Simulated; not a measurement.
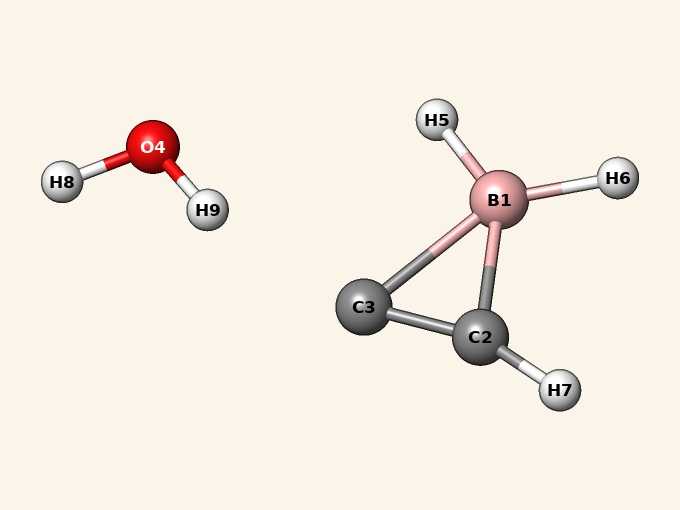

Computed geometry: PBE0-D4/def2-TZVP optimisation. No frequency run is at hand to confirm it as a minimum.

List the bonds and their lengths.

```tsv
bond	length (Å)
B1–C2	1.585
B1–C3	1.733
B1–H5	1.186
B1–H6	1.196
C2–C3	1.270
C2–H7	1.072
O4–H8	0.959
O4–H9	0.971
```

Time and hardware: a run of the PBE0-D4/def2-TZVP calculation behind this took 2.4 min of wall time on 2 threads of Intel Xeon Platinum 8259CL. Shared host; development build.
